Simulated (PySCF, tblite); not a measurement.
# C4H12NP: changes of charge

What do calculations give for the changes of charge of C4H12NP (`CN=P(C)(C)C`)?

Computed with tblite 0.8.0 and PySCF 2.14.0 and routines of our own; the level stands in each step. Atoms count from 0.

1 further run of the same task is left out (for a known fault of the program).

### 1 The starting structure

18 atoms, charge 0, multiplicity 1; geometry from: start built from the parent or by distance geometry.

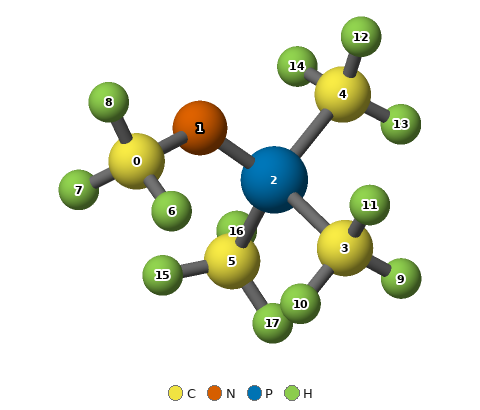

The starting geometry (carbon yellow, nitrogen orange, phosphorus blue, hydrogen green).

### 2 Geometry optimisation with GFN2-xTB

The job: settings as JSON, then the geometry in Å.

```
{"job": {"kind": "relax", "xc": "GFN2-xTB", "basis": "xTB"}, "charge": 0, "multiplicity": 1}
C      2.359400    -0.081000     0.431100
N      1.021900    -0.401200     0.842900
P     -0.281400    -0.071700     0.133000
C     -0.399700     1.699400    -0.393600
C     -1.627700    -0.500700     1.316500
C     -0.539100    -1.029900    -1.410500
H      2.355200     0.928100    -0.037200
H      2.703900    -0.873500    -0.245700
H      3.025300    -0.150800     1.326800
H     -1.413800     1.873100    -0.816700
H      0.322800     1.789900    -1.222700
H     -0.191200     2.351200     0.468200
H     -1.430100    -0.073000     2.338300
H     -2.618300    -0.253000     0.923700
H     -1.565700    -1.590200     1.423800
H      0.468100    -1.334800    -1.716000
H     -1.205000    -1.868400    -1.199400
H     -1.002100    -0.401000    -2.185900
```

Started as:

```sh
OMP_NUM_THREADS=1 python redox_run.py task.json out
```

One launch serves the whole session: the jobs run in the order shown.

Log:

```text
step      E/eV     max force
  0    -546.74077    2.361
  1    -546.87502    1.405
  2    -546.97680    0.794
  3    -547.03409    0.480
  4    -547.05835    0.270
  5    -547.06386    0.203
  6    -547.06812    0.156
  7    -547.07230    0.159
  8    -547.07685    0.199
  9    -547.08118    0.153
 10    -547.08550    0.167
 11    -547.08995    0.167
 12    -547.09444    0.203
 13    -547.09812    0.158
 14    -547.10084    0.113
 15    -547.10333    0.109
 16    -547.10642    0.194
 17    -547.11018    0.221
 18    -547.11335    0.146
 19    -547.11517    0.086
 20    -547.11647    0.089
 21    -547.11801    0.130
 22    -547.11976    0.125
 23    -547.12145    0.087
 24    -547.12304    0.087
 25    -547.12480    0.143
 26    -547.12677    0.161
 27    -547.12837    0.106
 28    -547.12924    0.061
 29    -547.12983    0.057
 30    -547.13063    0.104
 31    -547.13177    0.128
 32    -547.13306    0.100
 33    -547.13419    0.070
 34    -547.13512    0.062
 35    -547.13609    0.097
 36    -547.13741    0.111
 37    -547.13899    0.087
 38    -547.14051    0.097
 39    -547.14230    0.110
 40    -547.14490    0.156
 41    -547.14773    0.163
 42    -547.15009    0.107
 43    -547.15182    0.101
 44    -547.15346    0.091
 45    -547.15364    0.197
 46    -547.15611    0.110
 47    -547.15715    0.084
 48    -547.15893    0.074
 49    -547.16006    0.085
 50    -547.16279    0.113
 51    -547.16447    0.085
 52    -547.16559    0.096
 53    -547.16643    0.095
 54    -547.16633    0.160
 55    -547.16808    0.077
 56    -547.16903    0.076
 57    -547.17166    0.091
 58    -547.17313    0.102
 59    -547.17489    0.095
 60    -547.17632    0.073
 61    -547.17745    0.044
 62    -547.17777    0.041
 63    -547.17822    0.046
 64    -547.17859    0.049
 65    -547.17907    0.050
 66    -547.17949    0.046
 67    -547.17984    0.046
 68    -547.18016    0.042
 69    -547.18048    0.037
 70    -547.18079    0.043
 71    -547.18102    0.040
 72    -547.18122    0.040
 73    -547.18145    0.042
 74    -547.18176    0.035
 75    -547.18213    0.038
 76    -547.18250    0.043
 77    -547.18277    0.031
 78    -547.18292    0.026
 79    -547.18303    0.028
 80    -547.18318    0.027
 81    -547.18340    0.039
 82    -547.18365    0.042
 83    -547.18385    0.030
 84    -547.18398    0.024
 85    -547.18407    0.019
 86    -547.18415    0.019
 87    -547.18420    0.012
 88    -547.18422    0.009
```

The steps of the relaxation: (not every step is listed)

```
step  energy from step 0 (eV)  largest force (eV/Å)
   0                   0.0000                2.3613
   1                  -0.1342                1.4052
   2                  -0.2360                0.7940
   3                  -0.2933                0.4805
   4                  -0.3176                0.2703
   5                  -0.3231                0.2034
   6                  -0.3274                0.1562
   7                  -0.3315                0.1586
   8                  -0.3361                0.1987
  15                  -0.3626                0.1086
  22                  -0.3790                0.1248
  29                  -0.3891                0.0568
  36                  -0.3966                0.1111
  43                  -0.4111                0.1007
  50                  -0.4220                0.1126
  57                  -0.4309                0.0911
  64                  -0.4378                0.0487
  71                  -0.4402                0.0405
  78                  -0.4421                0.0257
  83                  -0.4431                0.0303
  84                  -0.4432                0.0238
  85                  -0.4433                0.0191
  86                  -0.4434                0.0194
  87                  -0.4434                0.0121
  88                  -0.4434                0.0085
```

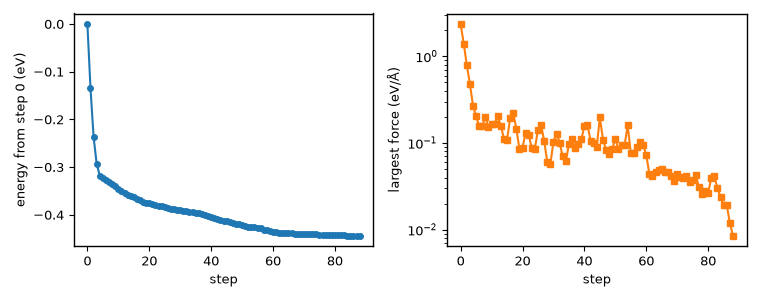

Energy and largest force along the relaxation.

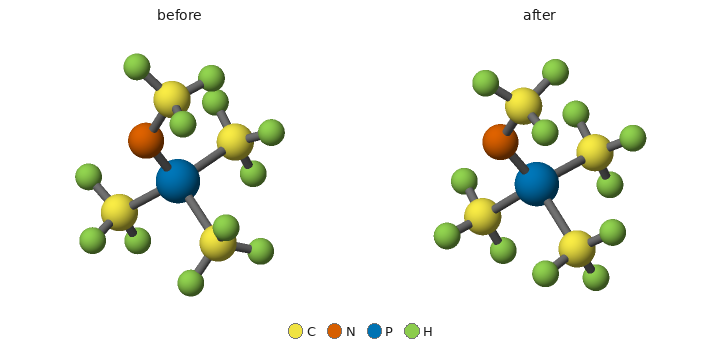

The geometry before (left) and after (right).

Distances of close pairs at the start and the end, largest changes first:

```
  bond  before (Å)  after (Å)  change (Å)
 N1–P2       1.520      1.559      +0.039
C4–H12       1.125      1.087      -0.038
 C0–H8       1.118      1.092      -0.027
 C3–H9       1.112      1.087      -0.026
 P2–C4       1.843      1.817      -0.026
 P2–C5       1.835      1.859      +0.024
 C0–H6       1.112      1.095      -0.017
C3–H10       1.103      1.089      -0.014
```

The final coordinates are the input of the step that follows.

### 3 Infrared spectrum with GFN2-xTB

The job: settings as JSON, then the geometry in Å.

```
{"job": {"kind": "ir", "xc": "GFN2-xTB", "basis": "xTB"}, "charge": 0, "multiplicity": 1}
C      2.447299    -0.241764     0.526209
N      1.076058    -0.367105     0.970446
P     -0.204427    -0.045211     0.141001
C     -0.524251     1.693288    -0.436047
C     -1.603228    -0.412674     1.241493
C     -0.556563    -1.005428    -1.411294
H      2.724696     0.788058     0.277939
H      2.676679    -0.872337    -0.339204
H      3.076421    -0.569190     1.355943
H     -1.537358     1.819378    -0.808156
H      0.183578     1.946426    -1.224131
H     -0.357085     2.357374     0.410818
H     -1.570626     0.280823     2.078133
H     -2.550626    -0.319965     0.714772
H     -1.477975    -1.423859     1.619625
H      0.211409    -0.775729    -2.148697
H     -0.497776    -2.064887    -1.166513
H     -1.533742    -0.774565    -1.825649
```

Log:

```text
mode    cm-1     km/mol
  1      84.6      5.62
  2     103.0      0.91
  3     119.9      0.89
  4     137.4      3.58
  5     146.8      0.53
  6     171.8      0.84
  7     222.9      2.97
  8     225.7      0.70
  9     267.4      0.05
 10     276.8     16.99
 11     374.9     12.03
 12     623.6     11.66
 13     681.1     47.77
 14     724.7      0.00
 15     739.5      7.07
 16     779.4     35.30
 17     816.6     14.62
 18     832.9     42.81
 19     869.2    133.13
 20     873.2    125.44
 21     962.0    194.75
 22    1087.1      0.51
 23    1117.3      5.37
 24    1290.9    177.46
 25    1301.0      7.70
 26    1303.6     10.65
 27    1313.5    122.85
 28    1413.2      0.31
 29    1421.4      0.68
 30    1430.7      0.64
 31    1432.9      2.82
 32    1438.0      2.20
 33    1441.3      1.50
 34    1451.6      1.76
 35    1499.5      1.86
 36    1500.5      1.30
 37    2896.4     68.95
 38    2917.0     70.30
 39    2981.4     60.65
 40    2999.2      0.87
 41    3001.4      5.01
 42    3003.4     12.48
 43    3004.1      5.65
 44    3007.8     20.64
 45    3018.7      6.37
 46    3021.8      7.87
 47    3025.5     20.58
 48    3028.7     32.10
ZPE 397.050  H(298)-E 426.432  G(298)-E 307.428 kJ/mol  S 399.14 J/(mol K)
```

Which atoms move in the most intense modes:

```
cm⁻¹  km/mol                                  atoms
 869   133.1   H12 24 %, H14 21 %, C4 14 %, P2 12 %
 873   125.4  P2 19 %, H10 16 %, H15 13 %, H11 13 %
 962   194.8              P2 29 %, C0 20 %, N1 12 %
1291   177.5                       N1 44 %, C0 13 %
1314   122.8                                N1 19 %
2896    69.0                       H7 47 %, H6 44 %
2917    70.3                       H6 47 %, H7 44 %
2981    60.6                                H8 90 %
```

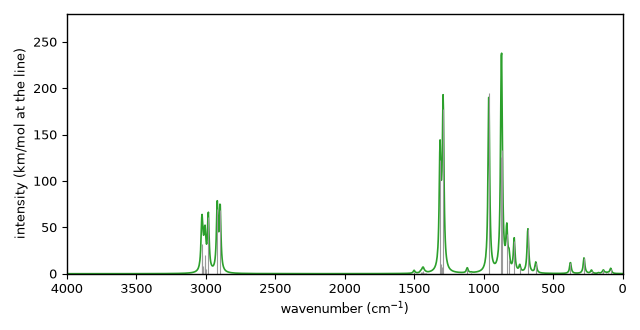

The infrared spectrum from these modes, unscaled. Lines are broadened to a width of 14 cm⁻¹ (Lorentzian).

### 4 Optimising the geometry at PBE0-D3(BJ)/def2-SVP

The job, as its differences from that of step 3:

```diff
@@ -1,2 +1,2 @@
-{"job": {"kind": "ir", "xc": "GFN2-xTB", "basis": "xTB"}, "charge": 0, "multiplicity": 1}
+{"job": {"xc": "PBE0", "basis": "def2-SVP", "d3": "d3bj", "grid": 1, "kind": "geom"}, "charge": 0, "multiplicity": 1}
 C      2.447299    -0.241764     0.526209
```

Log:

```text
step   0  E = -555.09321581  max force = 0.021373
step   1  E = -555.09580158  max force = 0.003709
step   2  E = -555.09593054  max force = 0.000671
step   3  E = -555.09595367  max force = 0.000718
step   4  E = -555.09596883  max force = 0.000329
step   5  E = -555.09597607  max force = 0.000200
optimisation converged
```

Wall time 49 s (1 thread of Arm Neoverse V2, shared host); peak memory 0.61 GiB.

The steps of the relaxation:

```
step  energy from step 0 (eV)  largest force component (eV/Å)
   0                   0.0000                          1.0990
   1                  -0.0704                          0.1907
   2                  -0.0739                          0.0345
   3                  -0.0745                          0.0369
   4                  -0.0749                          0.0169
   5                  -0.0751                          0.0103
```

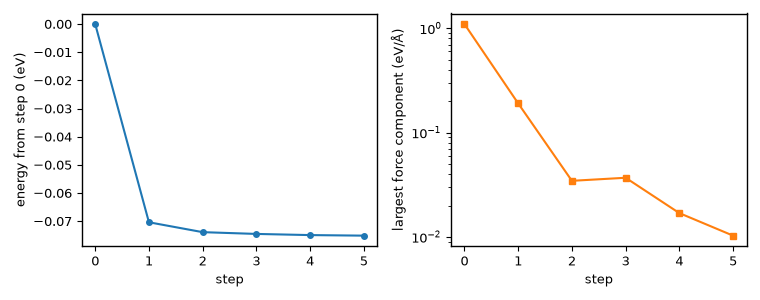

Energy and largest force along the relaxation.

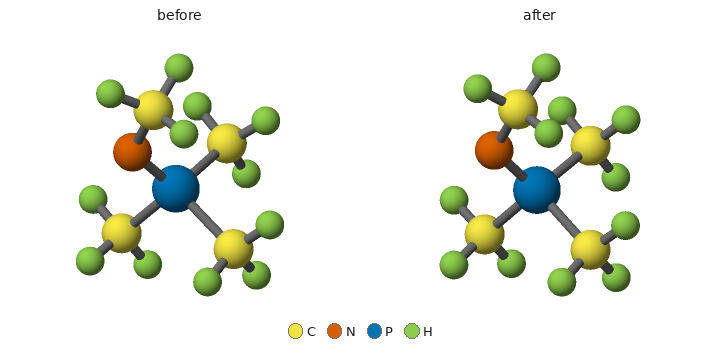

The geometry before (left) and after (right).

Close pairs (by a distance rule), those that changed most:

```
  bond  before (Å)  after (Å)  change (Å)
 P2–C3       1.859      1.836      -0.024
 P2–C5       1.859      1.835      -0.024
 C0–H7       1.095      1.113      +0.017
 C0–H6       1.095      1.112      +0.017
 C0–N1       1.447      1.433      -0.014
C5–H17       1.086      1.100      +0.014
 C3–H9       1.087      1.100      +0.014
 C0–H8       1.092      1.104      +0.013
```

The next job starts from the end point, and lists it.

```
                         at the end point                value
rotational constants (GHz, main isotopes)  3.421, 2.107, 2.067
                        dipole moment (D)                 3.37
```

### 5 Harmonic vibrations (C4H12NP): PBE0-D3(BJ)/def2-SVP

The job: settings as JSON, then the geometry in Å.

```
{"job": {"xc": "PBE0", "basis": "def2-SVP", "d3": "d3bj", "grid": 2, "kind": "hessian"}, "charge": 0, "multiplicity": 1}
C      2.398843    -0.154266     0.506954
N      1.064498    -0.301100     1.007128
P     -0.233295    -0.050372     0.171255
C     -0.511524     1.642982    -0.480456
C     -1.652626    -0.383734     1.239048
C     -0.494615    -1.091557    -1.317160
H      2.666354     0.882073     0.204039
H      2.640420    -0.799150    -0.366832
H      3.125201    -0.431643     1.290878
H     -1.483741     1.744856    -0.985772
H      0.288706     1.891016    -1.194012
H     -0.455085     2.351102     0.359168
H     -1.588446     0.281480     2.111284
H     -2.606335    -0.229070     0.715094
H     -1.579152    -1.421825     1.591765
H      0.313649    -0.898486    -2.038624
H     -0.440184    -2.147654    -1.015290
H     -1.461451    -0.895512    -1.804623
```

Log:

```text
coarse grid: 14472 points
cycle   1  E = -554.9353595172  dE =  4.784e-01  |g| = 6.137e-01  |ddm| = 4.077e+00
cycle   2  E = -554.7941794423  dE =  1.412e-01  |g| = 9.792e-01  |ddm| = 2.968e+00
cycle   3  E = -555.0238526806  dE = -2.297e-01  |g| = 1.744e-01  |ddm| = 2.211e+00
cycle   4  E = -555.0312769871  dE = -7.424e-03  |g| = 2.681e-02  |ddm| = 2.193e-01
cycle   5  E = -555.0314628615  dE = -1.859e-04  |g| = 3.256e-03  |ddm| = 3.056e-02
cycle   6  E = -555.0314652256  dE = -2.364e-06  |g| = 7.046e-04  |ddm| = 4.191e-03
final grid: 132216 points
cycle   7  E = -555.0959356735  dE = -2.501e-05  |g| = 8.803e-03  |ddm| = 2.834e-02
cycle   8  E = -555.0959294140  dE =  6.259e-06  |g| = 1.025e-02  |ddm| = 2.261e-02
cycle   9  E = -555.0959549341  dE = -2.552e-05  |g| = 1.534e-03  |ddm| = 1.385e-02
cycle  10  E = -555.0959554951  dE = -5.610e-07  |g| = 1.208e-04  |ddm| = 2.226e-03
cycle  11  E = -555.0959554981  dE = -3.002e-09  |g| = 3.855e-05  |ddm| = 1.599e-04
cycle  12  E = -555.0959554984  dE = -3.336e-10  |g| = 1.344e-05  |ddm| = 5.071e-05
cycle  13  E = -555.0959554985  dE = -4.275e-11  |g| = 1.057e-06  |ddm| = 1.484e-05
converged SCF energy = -555.0959554985

mode    cm-1
  1      86.4
  2     106.9
  3     145.6
  4     152.5
  5     184.3
  6     202.0
  7     236.5
  8     241.5
  9     283.6
 10     329.7
 11     380.2
 12     633.4
 13     693.2
 14     743.3
 15     759.4
 16     823.8
 17     841.9
 18     858.8
 19     936.4
 20     938.2
 21     999.6
 22    1129.8
 23    1139.7
 24    1279.3
 25    1285.6
 26    1302.0
 27    1358.8
 28    1412.5
 29    1424.6
 30    1426.2
 31    1428.2
 32    1432.3
 33    1444.4
 34    1457.6
 35    1468.9
 36    1477.6
 37    2935.4
 38    2980.2
 39    3058.6
 40    3060.8
 41    3073.7
 42    3075.5
 43    3170.5
 44    3173.1
 45    3179.4
 46    3180.0
 47    3193.8
 48    3194.3
ZPE 408.645  H(298)-E 436.930  G(298)-E 320.555 kJ/mol  S 390.33 J/(mol K)
```

It took 9.4 min on 1 thread of Arm Neoverse V2, shared host; peak memory 2.1 GiB.

Zero-point energy 408.64 kJ/mol (xTB gave 397.05).

### 6 Single point (C4H12NP): wB97X-D3(BJ)/ma-def2-TZVP

Geometry: PBE0-D3(BJ)/def2-SVP.

The job, as its differences from that of step 5:

```diff
@@ -1,2 +1,2 @@
-{"job": {"xc": "PBE0", "basis": "def2-SVP", "d3": "d3bj", "grid": 2, "kind": "hessian"}, "charge": 0, "multiplicity": 1}
+{"job": {"kind": "sp", "xc": "wB97X", "basis": "ma-def2-TZVP", "d3": "d3bj", "grid": 2}, "charge": 0, "multiplicity": 1}
 C      2.398843    -0.154266     0.506954
```

Log:

```text
coarse grid: 14472 points
cycle   1  E = -555.9254813880  dE =  7.268e-01  |g| = 5.631e-01  |ddm| = 2.869e+00
cycle   2  E = -555.9201064732  dE =  5.375e-03  |g| = 6.303e-01  |ddm| = 1.011e+00
cycle   3  E = -556.0021641201  dE = -8.206e-02  |g| = 5.944e-02  |ddm| = 5.462e-01
cycle   4  E = -556.0030335456  dE = -8.694e-04  |g| = 2.312e-02  |ddm| = 8.838e-02
cycle   5  E = -556.0031700313  dE = -1.365e-04  |g| = 4.076e-03  |ddm| = 3.300e-02
cycle   6  E = -556.0031767228  dE = -6.692e-06  |g| = 8.704e-04  |ddm| = 9.529e-03
final grid: 132216 points
cycle   7  E = -555.9873728680  dE = -5.127e-05  |g| = 3.282e-03  |ddm| = 5.585e-02
cycle   8  E = -555.9873745725  dE = -1.704e-06  |g| = 2.168e-03  |ddm| = 6.737e-03
cycle   9  E = -555.9873755447  dE = -9.722e-07  |g| = 2.273e-04  |ddm| = 1.469e-03
cycle  10  E = -555.9873755624  dE = -1.773e-08  |g| = 1.542e-04  |ddm| = 7.013e-04
cycle  11  E = -555.9873755677  dE = -5.339e-09  |g| = 3.651e-05  |ddm| = 1.495e-04
converged SCF energy = -555.9873755677
```

Run time: 29 s. Hardware: 1 thread of Arm Neoverse V2, shared host; peak memory 1.2 GiB.

Orbitals, density, ELF and potential are computed afterwards from the orbital file.

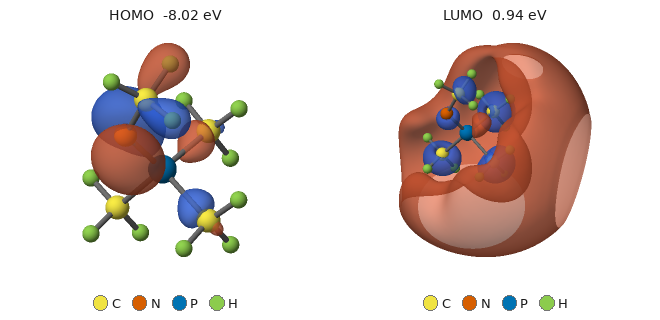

Frontier orbitals at wB97X/ma-def2-TZVP; each surface holds 70 % of the orbital's density, blue and red mark the sign. The LUMO is diffuse and is cut off by the edge of the grid.

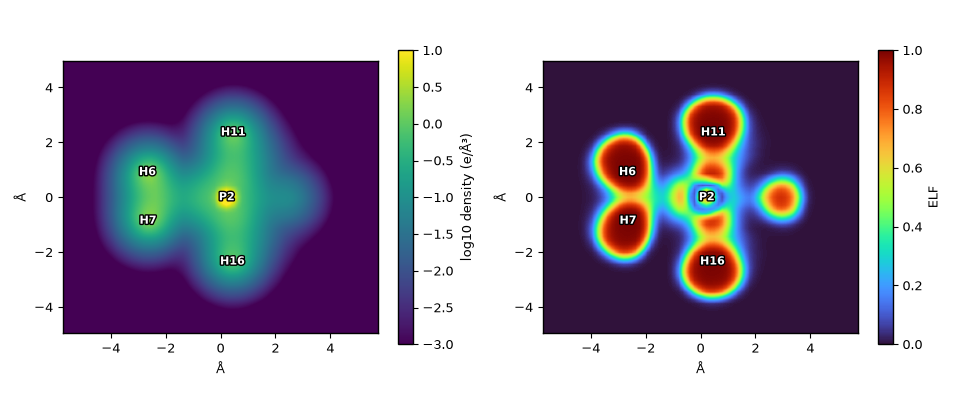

Density (left) and ELF (right) in a plane through or near 5 of the atoms.

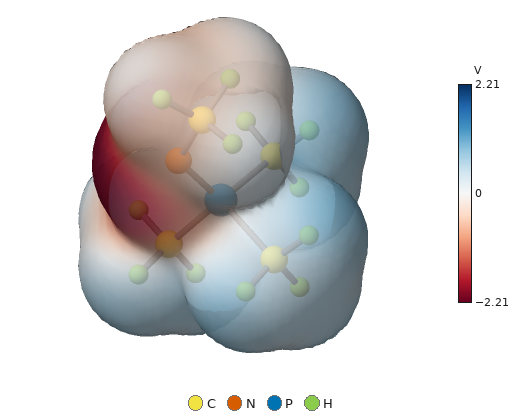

Electrostatic potential on the surface of density 0.002 e/bohr³; red is low, blue high. It runs from -2.21 V near N1 to 1.17 V near H13.

### 7 Single point (C₄H₁₂NP+ (doublet)): wB97X-D3(BJ)/ma-def2-TZVP

Geometry: PBE0-D3(BJ)/def2-SVP, that of another charge or spin state.

The job, as its differences from that of step 6:

```diff
@@ -1,2 +1,2 @@
-{"job": {"kind": "sp", "xc": "wB97X", "basis": "ma-def2-TZVP", "d3": "d3bj", "grid": 2}, "charge": 0, "multiplicity": 1}
+{"job": {"kind": "sp", "xc": "wB97X", "basis": "ma-def2-TZVP", "d3": "d3bj", "grid": 2}, "charge": 1, "multiplicity": 2}
 C      2.398843    -0.154266     0.506954
```

Log:

```text
final grid: 132216 points
cycle   1  E = -555.6507008980  dE = -1.776e-02  |g| = 3.653e-01  |ddm| = 5.626e-01
cycle   2  E = -555.6511612787  dE = -4.604e-04  |g| = 3.610e-01  |ddm| = 4.304e-01
cycle   3  E = -555.7081417044  dE = -5.698e-02  |g| = 2.369e-02  |ddm| = 2.434e-01
cycle   4  E = -555.7086088399  dE = -4.671e-04  |g| = 1.102e-02  |ddm| = 2.681e-02
cycle   5  E = -555.7087840644  dE = -1.752e-04  |g| = 3.470e-03  |ddm| = 1.717e-02
cycle   6  E = -555.7088179795  dE = -3.392e-05  |g| = 1.315e-03  |ddm| = 8.439e-03
cycle   7  E = -555.7088208726  dE = -2.893e-06  |g| = 4.527e-04  |ddm| = 2.422e-03
cycle   8  E = -555.7088212251  dE = -3.525e-07  |g| = 1.632e-04  |ddm| = 1.087e-03
cycle   9  E = -555.7088212704  dE = -4.524e-08  |g| = 5.174e-05  |ddm| = 4.020e-04
cycle  10  E = -555.7088212773  dE = -6.939e-09  |g| = 2.069e-05  |ddm| = 1.676e-04
converged SCF energy = -555.7088212773
```

Run time: 39 s. Hardware: 1 thread of Arm Neoverse V2, shared host; peak memory 1.6 GiB.

(Part 1 of 4 ends here.)
